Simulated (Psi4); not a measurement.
# SCAN/may-cc-pVTZ (density fitting, sweep point 7) run of CH4MgO (MgMe(OH))

Aim: the energy change on altering one bond length of CH4MgO (MgMe(OH)) at SCAN/may-cc-pVTZ (density fitting, sweep point 7), from 2 runs. Input form: a Python script.

Program for the calculation: Psi4 1.11.

### Step 1. Starting point

The species is CH4MgO (7 atoms), meant as a singlet with charge 0. As SMILES, `[CH3][Mg][OH]`. Geometry: a GFN2-xTB relaxation, a rough one for these elements and not checked as a minimum.

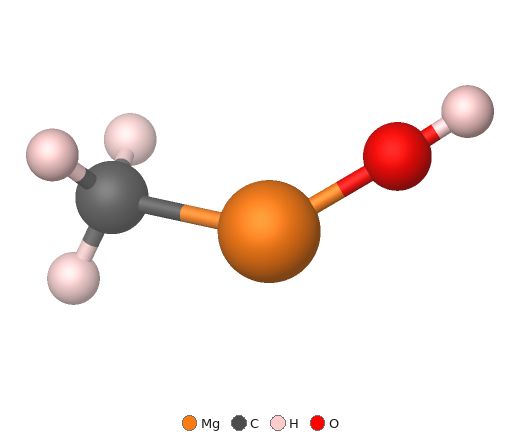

Viewed from a chosen angle; magnesium orange, carbon dark grey, hydrogen pink, oxygen red.

### Step 2. A single-point energy at SCAN/may-cc-pVTZ (density fitting, sweep point 7)

Contents of job.py:

```python
import psi4

psi4.set_memory('1600 MB')
psi4.set_num_threads(1)
psi4.core.set_output_file('output.dat', False)

geom = psi4.geometry("""
0 1
Mg    -0.631570     0.315190    -0.766610
C     -0.119410     0.091970     1.224780
H      0.955530    -0.028010     1.277280
H     -0.604080    -0.790690     1.624220
H     -0.422580     0.965470     1.789360
O      0.168850    -0.141090    -2.189090
H      0.653260    -0.412820    -2.959940
symmetry c1
""")

psi4.set_options({
    'puream': True,
    'scf_type': 'df',
    'dft_radial_points': 99,
    'dft_spherical_points': 590,
})

E = psi4.energy('scan/may-cc-pVTZ')
print('E =', round(E, 9))
```

Run with:

```console
$ python job.py
```

output.dat:

```text
[...]
  Running in c1 symmetry.
[...]
  Nuclear repulsion =   83.942061184554177
[...]
  Multiplicity = 1
[...]
  Nalpha       = 15
  Nbeta        = 15
[...]
    Number of basis functions: 162
[...]
   @DF-RKS iter   1:  -315.05343092904582   -1.29420e-01   8.34390e-03 ADIIS/DIIS
[...]
   @DF-RKS iter   9:  -315.84369817289559   -2.44768e-07   5.76884e-07 DIIS
[...]
    Orbital Energies [Eh]
    ---------------------
    Doubly Occupied:
       1A    -46.563445     2A    -18.878392     3A     -9.981461
       4A     -3.024833     5A     -1.757770     6A     -1.756742
       7A     -1.749307     8A     -0.877770     9A     -0.612814
      10A     -0.412583    11A     -0.341958    12A     -0.340916
      13A     -0.239551    14A     -0.239294    15A     -0.214554
[...]
  @DF-RKS Final Energy:  -315.84369817289559
   => Energetics <=
    Nuclear Repulsion Energy =             83.9420611845541771
    One-Electron Energy =                -604.9504757245117617
    Two-Electron Energy =                 237.2337840225006573
    DFT Exchange-Correlation Energy =     -32.0690676554386940
    Empirical Dispersion Energy =           0.0000000000000000
    VV10 Nonlocal Energy =                  0.0000000000000000
    Total Energy =                       -315.8436981728955857
[...]
 Multipole Moments:
 ------------------------------------------------------------------------------------
     Multipole            Electronic (a.u.)      Nuclear  (a.u.)        Total (a.u.)
 ------------------------------------------------------------------------------------
 L = 1.  Multiply by 2.5417464519 to convert [e a0] to [Debye]
 Dipole X            :         -2.3097719            1.4321060           -0.8776659
 Dipole Y            :          1.1184790           -0.6586856            0.4597935
 Dipole Z            :         -4.3752488            4.0882270           -0.2870218
 Magnitude           :                                                    1.0315469
[...]
```

On the terminal:

```text
E = -315.843698173
```

Run time: 78 s. Hardware: 1 thread of Intel Xeon Platinum 8375C at 2.90GHz (Ice Lake), shared host; peak memory 1.4 GiB.

### Step 3. The distorted shape at the same level

Contents of ch4mgo.py:

```python
import psi4

psi4.set_memory('1600 MB')
psi4.set_num_threads(1)
psi4.core.set_output_file('psi4.out', False)

m = psi4.geometry("""
0 1
Mg    -0.243855     1.021281    -1.086145
C      0.268305     0.798061     0.905245
H      1.343245     0.678081     0.957745
H     -0.604080    -0.790690     1.624220
H     -0.034865     1.671561     1.469825
O      0.556565     0.565001    -2.508625
H      1.040975     0.293271    -3.279475
symmetry c1
""")

psi4.set_options(dict(basis='may-cc-pVTZ', puream=True, scf_type='df', dft_radial_points=99, dft_spherical_points=590))

e, wfn = psi4.energy('scan', molecule=m, return_wfn=True)
print(f'scan energy: {e:.10f} Eh')
for k, v in sorted(psi4.core.scalar_variables().items()):
    print(f'{k:45s} {v:18.10f}')
```

Run with:

```console
$ python ch4mgo.py
```

psi4.out:

```text
[...]
  Running in c1 symmetry.
[...]
  Nuclear repulsion =   81.842250026818860
[...]
  Multiplicity = 1
[...]
  Nalpha       = 15
  Nbeta        = 15
[...]
    Number of basis functions: 162
[...]
   @DF-RKS iter   1:  -314.70221931838927    6.24566e-02   8.79536e-03 ADIIS/DIIS
[...]
   @DF-RKS iter  10:  -315.72360682895805   -1.16050e-07   6.90119e-07 DIIS
[...]
    Orbital Energies [Eh]
    ---------------------
    Doubly Occupied:
       1A    -46.576574     2A    -18.884278     3A    -10.043444
       4A     -3.037445     5A     -1.770294     6A     -1.769362
       7A     -1.761787     8A     -0.883504     9A     -0.601782
      10A     -0.418686    11A     -0.360332    12A     -0.267349
      13A     -0.245549    14A     -0.244360    15A     -0.220512
[...]
  @DF-RKS Final Energy:  -315.72360682895805
   => Energetics <=
    Nuclear Repulsion Energy =             81.8422500268188600
    One-Electron Energy =                -600.4325414303657453
    Two-Electron Energy =                 234.7630127647326503
    DFT Exchange-Correlation Energy =     -31.8963281901438442
    Empirical Dispersion Energy =           0.0000000000000000
    VV10 Nonlocal Energy =                  0.0000000000000000
    Total Energy =                       -315.7236068289580544
[...]
 Multipole Moments:
 ------------------------------------------------------------------------------------
     Multipole            Electronic (a.u.)      Nuclear  (a.u.)        Total (a.u.)
 ------------------------------------------------------------------------------------
 L = 1.  Multiply by 2.5417464519 to convert [e a0] to [Debye]
 Dipole X            :         -1.8073684            1.0949272           -0.7124412
 Dipole Y            :          2.1628188           -1.2727420            0.8900769
 Dipole Z            :         -4.9483112            4.3661126           -0.5821986
 Magnitude           :                                                    1.2801424
[...]
```

The script printed:

```text
scan energy: -315.7236068290 Eh
CURRENT ENERGY                                   -315.7236068290
CURRENT REFERENCE ENERGY                         -315.7236068290
DD SOLVATION ENERGY                                 0.0000000000
DFT FUNCTIONAL TOTAL ENERGY                      -315.7236068290
DFT TOTAL ENERGY                                 -315.7236068290
DFT VV10 ENERGY                                     0.0000000000
DFT XC ENERGY                                     -31.8963281901
GRID ELECTRONS ALPHA                               14.9999992019
GRID ELECTRONS BETA                                14.9999992019
GRID ELECTRONS TOTAL                               29.9999984038
NUCLEAR REPULSION ENERGY                           81.8422500268
ONE-ELECTRON ENERGY                              -600.4325414304
PCM POLARIZATION ENERGY                             0.0000000000
PE ENERGY                                           0.0000000000
SCF ITERATION ENERGY                             -315.7236068290
SCF ITERATIONS                                     10.0000000000
SCF TOTAL ENERGY                                 -315.7236068290
TWO-ELECTRON ENERGY                               234.7630127647
XC GRID RADIAL POINTS                              99.0000000000
XC GRID SPHERICAL POINTS                          590.0000000000
XC GRID TOTAL POINTS                           395395.0000000000
```

It took 84 s on 1 thread of Intel Xeon Platinum 8375C at 2.90GHz (Ice Lake), shared host; peak memory 1.4 GiB.

### Step 4. What came out

Level: SCAN/may-cc-pVTZ (density fitting, sweep point 7).

| quantity | value |
| --- | --- |
| first shape: total energy | -315.84370 Eh |
| first shape: dipole moment | 2.62 D |
| first shape: HOMO energy | -5.84 eV |
| first shape: LUMO energy | -1.78 eV |
| first shape: HOMO–LUMO gap | 4.06 eV |
| distorted shape: total energy | -315.72361 Eh |
| distorted shape: dipole moment | 3.25 D |
| distorted shape: HOMO energy | -6.00 eV |
| distorted shape: LUMO energy | -2.40 eV |
| distorted shape: HOMO–LUMO gap | 3.60 eV |
| energy change with the C2–H4 bond stretched from 1.083 to 1.950 Å | 3.268 eV |

What this shows: With the C2–H4 bond stretched from 1.083 to 1.950 Å the energy rises by 3.27 eV (315 kJ/mol). The first shape isn't relaxed at this level, so the change isn't measured from a minimum.
